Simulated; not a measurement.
# Thickness series of a Mo/GaN/Mo junction, part 4 of 7

Wanted: T(E), the conductance and its decay constant for Mo/GaN/Mo. Both electrodes are Mo bcc(001); the barrier is GaN zinc blende(001) (N and N faces). In the first transport cell, after relaxation, the nearest pair of electrode and barrier is Mo–N at 2.35 Å, along the normal, at the lower face and Mo–N at 2.35 Å, along the normal, at the upper one. All share a net of side 3.217 Å, which strains the lower electrode by +2.1 % and the barrier by +0.0 %, against typed lattice constants near PBE's. The first steps treat the bulk electrodes alone.

PBE DFT, plane waves, PAW files (the session's first sound run).

So far, transmission at the Fermi level (a spin, zone mean): step 4 (T(E) of the junction) 0.0486. Also channels of the lower lead: step 4 1.7.

## 5. Conductance, atomic planes in the barrier 5, gap between the electrodes 6.93 Å

Level of this step: PBE DFT, plane waves, PAW files; ballistic transmission by layer matching between semi-infinite leads.

System of this step: Mo/GaN/Mo. The cell holds 27 atoms: 22 Mo, 3 N and 2 Ga. Cell: a = 3.217 Å, b = 3.217 Å, c = 51.786 Å, α = 90.0°, β = 90.0°, γ = 90.0°. Regions: left electrode, 11 atoms (11 Mo); barrier, 5 atoms (3 N and 2 Ga); right electrode, 11 atoms (11 Mo). Vacuum lies along c.

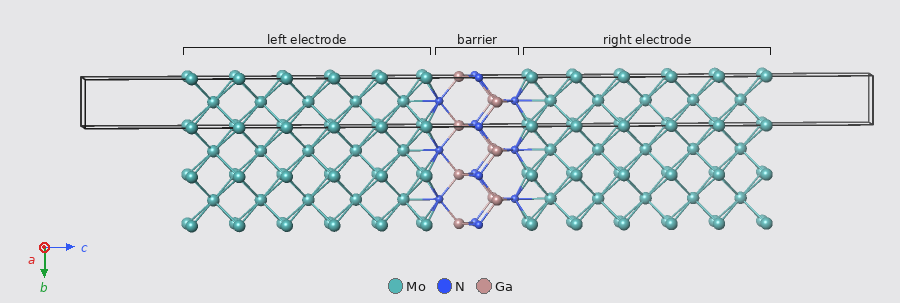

The cell of this step (molybdenum teal, nitrogen blue, gallium pink). 1×3×1 cells are drawn. Some periodic images of atoms are drawn too.

The conductance needs T(E) within ten thermal energies of the Fermi level, on steps under 1.5 kT, and a finer mesh (26×26), since the current can rest on few wavevectors.

input.yaml reads:

```yaml
crystal:
  lattice:
    - [3.217, 0.0, 0.0]
    - [0.0, 3.217, 0.0]
    - [0.0, 0.0, 51.7859394592]
  atoms:
    - { symbol: Mo, position: [0.0, 0.0, 0.135171826] }
    - { symbol: Mo, position: [0.5, 0.5, 0.1653267649] }
    - { symbol: Mo, position: [0.0, 0.0, 0.1954817038] }
    - { symbol: Mo, position: [0.5, 0.5, 0.2256366426] }
    - { symbol: Mo, position: [0.0, 0.0, 0.2557915815] }
    - { symbol: Mo, position: [0.5, 0.5, 0.2859465204] }
    - { symbol: Mo, position: [0.0, 0.0, 0.3161014592] }
    - { symbol: Mo, position: [0.5, 0.5, 0.3462563981] }
    - { symbol: Mo, position: [0.0, 0.0, 0.376411337] }
    - { symbol: Mo, position: [0.5, 0.5, 0.4065662758] }
    - { symbol: Mo, position: [0.0, 0.0, 0.4330822082] }
    - { symbol: "N", position: [0.5, 0.5, 0.451994526] }
    - { symbol: Ga, position: [0.5, 0.0, 0.4771912518] }
    - { symbol: "N", position: [0.0, 0.0, 0.4998109687] }
    - { symbol: Ga, position: [0.0, 0.5, 0.5228087675] }
    - { symbol: "N", position: [0.5, 0.5, 0.5480054905] }
    - { symbol: Mo, position: [0.0, 0.0, 0.5669177996] }
    - { symbol: Mo, position: [0.5, 0.5, 0.5934337242] }
    - { symbol: Mo, position: [0.0, 0.0, 0.623588663] }
    - { symbol: Mo, position: [0.5, 0.5, 0.6537436019] }
    - { symbol: Mo, position: [0.0, 0.0, 0.6838985408] }
    - { symbol: Mo, position: [0.5, 0.5, 0.7140534796] }
    - { symbol: Mo, position: [0.0, 0.0, 0.7442084185] }
    - { symbol: Mo, position: [0.5, 0.5, 0.7743633574] }
    - { symbol: Mo, position: [0.0, 0.0, 0.8045182962] }
    - { symbol: Mo, position: [0.5, 0.5, 0.8346732351] }
    - { symbol: Mo, position: [0.0, 0.0, 0.864828174] }
kpoints:
  mp_grid: { grid: [8, 8, 1] }
scf:
  occupations: { method: fermi_dirac, width: 0.1 }
  max_iter: 150
hamiltonian:
  xc: pbe
output:
  transmission:
    kmesh: [26, 26]
    e_range: [-0.26, 0.27]
    de: 0.0375
    leads: [[4, 5], [21, 22]]
```

Command:

```bash
$ dft run input.yaml --threads 8 --pin off --max-ram 24576MiB --backend cpu --events-out ev --progress --plain --runs-dir out
```

Numbers of over 12 decimals in the logs are rounded to 6 here.

Output:

```text
[...]
Crystal: 27 atoms, lattice volume = 535.937 Å³
Basis set: ecut = 420 eV, 10477 PW (Γ)
Bands: 210, of which v1, the nominal top of the filled ones, is band 175 counted from 1 (174 counted from 0)
Symmetry: 4 space group operations
[...]
k-points: 25 of 64
[...]
SCF iter   1: F=—  HF=-117743.706134 eV  |F-HF|=—  |Δ(HF+E_count)|=         —  Δρ=9.48e-3  dr2=1.96e1  ethr=1.77e-3  ⟨swp⟩=8.0  Hψ=21327  notcnv=0
[...]
SCF iter   9: F=-117743.590945 eV  HF=-117743.590945 eV  |F-HF|=2.08e-8  |Δ(HF+E_count)|=   2.55e-8  Δρ=2.33e-6  dr2=5.62e-8  ethr=2.87e-11  ⟨swp⟩=6.0  Hψ=16699  notcnv=0
SCF 1 converged in 9 iterations: F = -117743.590945 eV  dr2 = 5.62e-8
[...]
transmission: 961 of 9604 steps passed
transmission: 1925 of 9604 steps passed
[...]
transmission: 9604 of 9604 steps passed
SCF converged after 9 iterations
Free energy (F): -117743.590945 eV
[...]
Internal energy: -117742.933006 eV  (E = F + TS)
E sigma→0 (E₀):  -117743.261975 eV
Entropy (-TS):   -0.657940 eV (-24.368 meV/atom)
Fermi energy:    13.708203 eV
[...]
--- Band table (eV; the first three rows and the last of 25) ---
  k-point 0: bands = [... 171 lower, 13.2301, 13.2302, 13.2493, 13.2585, 13.2586, 13.2630, 13.2643, 13.2643, ... 31 higher]
  k-point 1: bands = [... 171 lower, 13.2407, 13.4267, 13.4378, 13.4437, 13.5332, 13.5594, 13.5870, 13.7538, ... 31 higher]
  k-point 2: bands = [... 171 lower, 13.1401, 13.4077, 13.4493, 13.4848, 13.5475, 13.8820, 13.8979, 14.0784, ... 31 higher]
  k-point 24: bands = [... 171 lower, 14.4826, 14.4999, 14.4999, 14.9355, 15.0534, 15.0547, 15.1672, 15.1713, ... 31 higher]
--- Transmission ---
  basis      : 89 plane waves across, 49 finite elements along
  points     : 196, standing for a mesh of 26 x 26
  filling    : by the input's occupations and mesh, since the crystals that have channels conduct as metals do. If one of these is a semiconductor, that mesh has misplaced its level
[...]
filled         : 34.9 meV under the level at which it is neutral
    channels       : 1.653846e0 a spin
    conductance    : 1.2298e15 S/m² at 300 K; may be off by some 0.0 % by where its bands' edges are placed, 4.8 % from the k-mesh, 1.7 % from the distance to neutral
    slowest decay  : 0.0094 /Å at (0.3846, 0.3846)
[...]
filled         : 45.0 meV under the level at which it is neutral
    channels       : 1.612426e0 a spin
[...]
slowest decay  : 0.0219 /Å at (0.1923, 0.4615)
  junction   : crystal 0 to crystal 1, 14.73 to 36.90 Å
    transmission   : 6.221777e-2 a spin
    conductance    : 4.4250e13 S/m² at 300 K (3.6582e13 on every other point, 4.4554e13 on every other energy)
    error estimate : 0.7 % from the energy spacing and 3.7 % from band edges of the leads and from resonances (wavevectors taken as independent; lower de), 33.9 % from the k-mesh, 95.9 % from the steps of its leads' Hamiltonians or their offsets (lay more layers), 1.0 % from the distance to neutral
    resistance     : 2.1783e-2 Ω µm² beyond half of each lead's own
```

It took 4.2 min on 8 threads of Arm Neoverse V2, shared host; peak memory 5.1 GiB; 25 min of CPU time.

Numbers from this step:

- free energy: -117743.5909 eV
- Fermi energy: 13.71 eV
- transmission at the Fermi level (a spin, zone mean): 0.06222
- channels of the lower lead: 1.654
- channels of the upper lead: 1.612
- potential step in the lower lead: 48.5 meV
- ballistic conductance of the lower lead: 1.23e15 S/m²
- potential step in the upper lead: 21.2 meV
- ballistic conductance of the upper lead: 1.22e15 S/m²
- junction conductance: 4.42e13 S/m²
- error estimates by source, in the log's order: 0.7, 3.7, 33.9, 95.9, 1 %
- resistance-area product beyond the leads: 0.02178 Ω um²

One spin. The transmission, zone mean by energy, zero at the Fermi level:

```
energy (eV)  transmission, zone mean
     -0.260                   0.0718
     -0.223                   0.0661
     -0.185                   0.0747
     -0.147                   0.0568
     -0.110                   0.0560
     -0.072                   0.0629
     -0.035                   0.0593
      0.003                   0.0622
      0.040                   0.0503
      0.077                   0.0571
      0.115                   0.0657
      0.152                   0.0806
      0.190                   0.0847
      0.228                   0.0876
      0.265                   0.0819
```

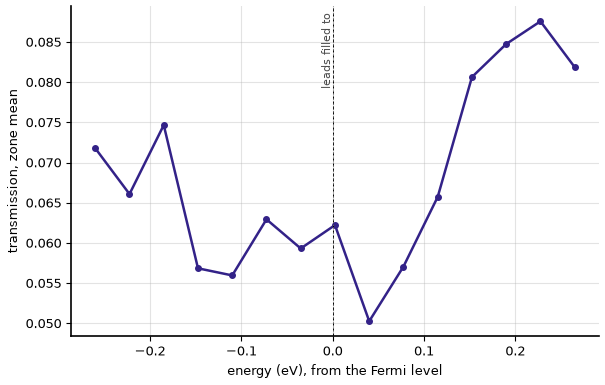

Transmission, zone mean, plotted against energy.

One spin. Open channels, zone mean against energy, zero at the Fermi level:

```csv
energy (eV),lower lead,upper lead
-0.260,1.65,1.59
-0.223,1.60,1.57
-0.185,1.62,1.62
-0.147,1.63,1.61
-0.110,1.62,1.62
-0.072,1.62,1.61
-0.035,1.62,1.61
0.003,1.65,1.61
0.040,1.67,1.65
0.077,1.72,1.69
0.115,1.75,1.74
0.152,1.86,1.84
0.190,1.90,1.90
0.228,1.96,1.93
0.265,1.98,1.96
```

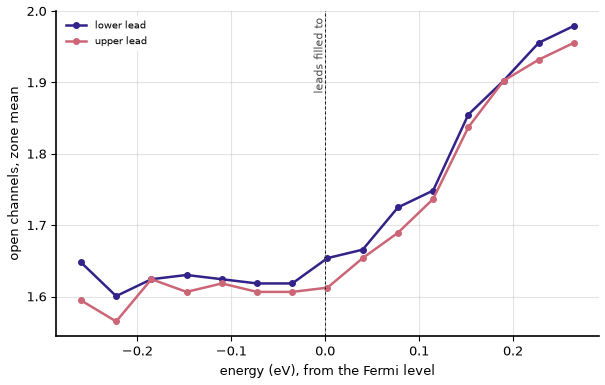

Open channels, zone mean, plotted against energy.

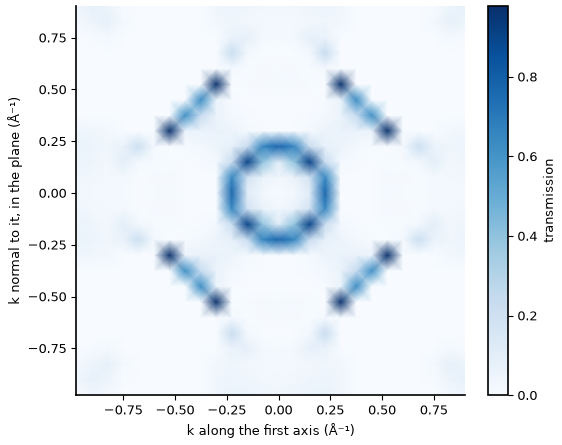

Transmission over k1 and k2. At 0.0025 eV from the Fermi level.

G = 4.4e13 S/m² (1/G = 0.0226 Ω µm²). The largest error estimate is 96 %, from the leads' potential steps. In the worse lead the potential repeats within 48 meV, which the program flags as too much for a lead, so G carries that doubt. By hand, Landauer's formula with T at one energy: G = (e²/h) ΣT / A = 3.874e-5 S × 0.124 / 10.35 Å² = 4.7e13 S/m², with T summed over both spins. The printed value averages T over the Fermi window and is 0.95 times this.

## 6. Conductance on a fine mesh, atomic planes in the barrier 7, gap between the electrodes 9.2 Å

System of this step: Mo/GaN/Mo. The cell holds 29 atoms: 22 Mo, 4 N and 3 Ga. Cell: a = 3.217 Å, b = 3.217 Å, c = 54.059 Å, α = 90.0°, β = 90.0°, γ = 90.0°. Regions: left electrode, 11 atoms (11 Mo); barrier, 7 atoms (4 N and 3 Ga); right electrode, 11 atoms (11 Mo). Vacuum lies along c.

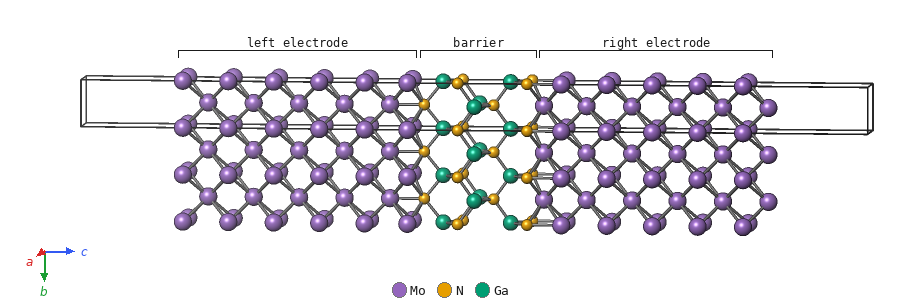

The cell of this step (molybdenum purple, nitrogen orange, gallium teal). 1×3×1 cells are drawn. Some periodic images of atoms are drawn too.

Barrier layers are added or taken out in the middle, and the relaxed faces stay.

input.yaml reads:

```yaml
crystal:
  lattice:
    - [3.217, 0.0, 0.0]
    - [0.0, 3.217, 0.0]
    - [0.0, 0.0, 54.0594507588]
  atoms:
    - { symbol: Mo, position: [0.0, 0.0, 0.1294870721] }
    - { symbol: Mo, position: [0.5, 0.5, 0.1583738221] }
    - { symbol: Mo, position: [0.0, 0.0, 0.1872605721] }
    - { symbol: Mo, position: [0.5, 0.5, 0.2161473221] }
    - { symbol: Mo, position: [0.0, 0.0, 0.2450340721] }
    - { symbol: Mo, position: [0.5, 0.5, 0.2739208221] }
    - { symbol: Mo, position: [0.0, 0.0, 0.3028075721] }
    - { symbol: Mo, position: [0.5, 0.5, 0.331694322] }
    - { symbol: Mo, position: [0.0, 0.0, 0.360581072] }
    - { symbol: Mo, position: [0.5, 0.5, 0.389467822] }
    - { symbol: Mo, position: [0.0, 0.0, 0.4148686067] }
    - { symbol: "N", position: [0.5, 0.5, 0.4329855525] }
    - { symbol: Ga, position: [0.5, 0.0, 0.4571226109] }
    - { symbol: "N", position: [0.0, 0.0, 0.4787910384] }
    - { symbol: Ga, position: [0.0, 0.5, 0.5000000122] }
    - { symbol: "N", position: [0.5, 0.5, 0.5212089834] }
    - { symbol: Ga, position: [0.5, 0.0, 0.5428774076] }
    - { symbol: "N", position: [0.0, 0.0, 0.5670144632] }
    - { symbol: Mo, position: [0.5, 0.5, 0.5851314008] }
    - { symbol: Mo, position: [0.0, 0.0, 0.610532178] }
    - { symbol: Mo, position: [0.5, 0.5, 0.639418928] }
    - { symbol: Mo, position: [0.0, 0.0, 0.668305678] }
    - { symbol: Mo, position: [0.5, 0.5, 0.6971924279] }
    - { symbol: Mo, position: [0.0, 0.0, 0.7260791779] }
    - { symbol: Mo, position: [0.5, 0.5, 0.7549659279] }
    - { symbol: Mo, position: [0.0, 0.0, 0.7838526779] }
    - { symbol: Mo, position: [0.5, 0.5, 0.8127394279] }
    - { symbol: Mo, position: [0.0, 0.0, 0.8416261779] }
    - { symbol: Mo, position: [0.5, 0.5, 0.8705129279] }
kpoints:
  mp_grid: { grid: [8, 8, 1] }
scf:
  occupations: { method: fermi_dirac, width: 0.1 }
  max_iter: 150
hamiltonian:
  xc: pbe
output:
  transmission:
    kmesh: [26, 26]
    e_range: [-0.26, 0.27]
    de: 0.0375
    leads: [[4, 5], [23, 24]]
```

Output:

```text
[...]
Crystal: 29 atoms, lattice volume = 559.466 Å³
Basis set: ecut = 420 eV, 10957 PW (Γ)
Bands: 221, of which v1, the nominal top of the filled ones, is band 184 counted from 1 (183 counted from 0)
Symmetry: 8 space group operations
[...]
k-points: 15 of 64
[...]
SCF iter   1: F=—  HF=-121911.559419 eV  |F-HF|=—  |Δ(HF+E_count)|=         —  Δρ=9.85e-3  dr2=2.88e1  ethr=1.77e-3  ⟨swp⟩=7.8  Hψ=13562  notcnv=0
[...]
SCF iter   9: F=-121911.436707 eV  HF=-121911.436707 eV  |F-HF|=1.93e-8  |Δ(HF+E_count)|=   7.54e-8  Δρ=2.24e-6  dr2=6.10e-8  ethr=2.72e-11  ⟨swp⟩=5.1  Hψ=10396  notcnv=0
SCF 1 converged in 9 iterations: F = -121911.436707 eV  dr2 = 6.10e-8
[...]
transmission: 1007 of 9996 steps passed
transmission: 2003 of 9996 steps passed
[...]
transmission: 9996 of 9996 steps passed
SCF converged after 9 iterations
Free energy (F): -121911.436707 eV
[...]
Internal energy: -121910.766167 eV  (E = F + TS)
E sigma→0 (E₀):  -121911.101437 eV
Entropy (-TS):   -0.670540 eV (-23.122 meV/atom)
Fermi energy:    13.611672 eV
[...]
--- Band table (eV; the first three rows and the last of 15) ---
  k-point 0: bands = [... 180 lower, 13.1348, 13.1348, 13.1487, 13.1631, 13.1631, 13.1688, 13.1688, 13.1771, ... 33 higher]
  k-point 1: bands = [... 180 lower, 13.1453, 13.3314, 13.3424, 13.3447, 13.4369, 13.4661, 13.4931, 13.6812, ... 33 higher]
  k-point 2: bands = [... 180 lower, 13.0440, 13.3274, 13.3538, 13.3890, 13.4433, 13.7869, 13.8020, 13.9830, ... 33 higher]
  k-point 14: bands = [... 180 lower, 14.3883, 14.4042, 14.4047, 14.9542, 14.9542, 14.9760, 14.9760, 15.0826, ... 33 higher]
--- Transmission ---
  basis      : 89 plane waves across, 51 finite elements along
  points     : 196, standing for a mesh of 26 x 26
[...]
filled         : 35.1 meV under the level at which it is neutral
    channels       : 1.642012e0 a spin
[...]
slowest decay  : 0.0084 /Å at (0.3846, 0.3846)
[...]
filled         : 45.4 meV under the level at which it is neutral
    channels       : 1.612426e0 a spin
[...]
slowest decay  : 0.0211 /Å at (0.1923, 0.4615)
  junction   : crystal 0 to crystal 1, 14.73 to 39.17 Å
    transmission   : 3.837630e-2 a spin
[...]
resistance     : 3.8401e-2 Ω µm² beyond half of each lead's own
```

The job ended after 4.5 min (8 threads; peak memory 5 GiB).

Numbers from this step:

* free energy: -121911.4367 eV
* Fermi energy: 13.61 eV
* transmission at the Fermi level (a spin, zone mean): 0.03838
* channels of the lower lead: 1.642
* potential step in the lower lead: 48.4 meV
* potential step in the upper lead: 21.6 meV
* junction conductance: 2.55e13 S/m²
* error estimates by source, in the log's order: 0.3, 4.6, 35, 49.5, 16.5 %
* resistance-area product beyond the leads: 0.03840 Ω um²

One spin. The transmission, zone mean by energy, zero at the Fermi level:

```
energy (eV)  transmission, zone mean
     -0.260                   0.0281
     -0.223                   0.0147
     -0.185                   0.0218
     -0.147                   0.0135
     -0.110                   0.0151
     -0.072                   0.0198
     -0.035                   0.0306
      0.003                   0.0384
      0.040                   0.0360
      0.077                   0.0383
      0.115                   0.0668
      0.152                   0.0748
      0.190                   0.0552
      0.228                   0.0512
      0.265                   0.0460
```

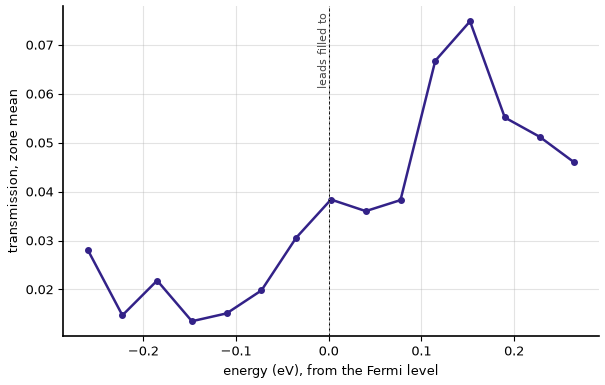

Transmission, zone mean against energy.

One spin. Open channels, zone mean against energy, zero at the Fermi level:

| energy (eV) | lower lead | upper lead |
| --- | --- | --- |
| -0.260 | 1.65 | 1.59 |
| -0.223 | 1.60 | 1.57 |
| -0.185 | 1.62 | 1.62 |
| -0.147 | 1.63 | 1.61 |
| -0.110 | 1.62 | 1.62 |
| -0.072 | 1.62 | 1.61 |
| -0.035 | 1.62 | 1.61 |
| 0.003 | 1.64 | 1.61 |
| 0.040 | 1.67 | 1.65 |
| 0.077 | 1.72 | 1.69 |
| 0.115 | 1.74 | 1.75 |
| 0.152 | 1.86 | 1.84 |
| 0.190 | 1.90 | 1.90 |
| 0.228 | 1.97 | 1.92 |
| 0.265 | 1.98 | 1.96 |

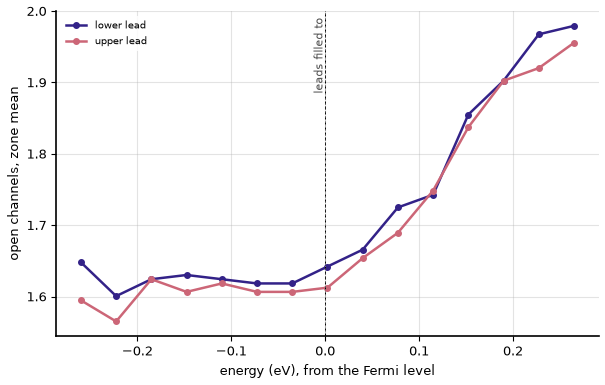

Open channels, zone mean, plotted against energy.

G = 2.6e13 S/m² (1/G = 0.0392 Ω µm²), 0.58 times the step before of this kind, a change inside the error estimates. The largest error estimate is 50 %, from the leads' potential steps. In the worse lead the potential repeats within 48 meV, which the program flags as too much for a lead, so G carries that doubt.

[end of part 4 of 7]

[Logs are printed without paths, hosts, clocks, repeated set-up lines and the standing remarks that a program may print on its own settings, such as how far it seeks lower states.]

[Hosts, paths, dates, database ids (printed as entryN), source tags and the programs' standing remarks are cut or masked in the printed files.]
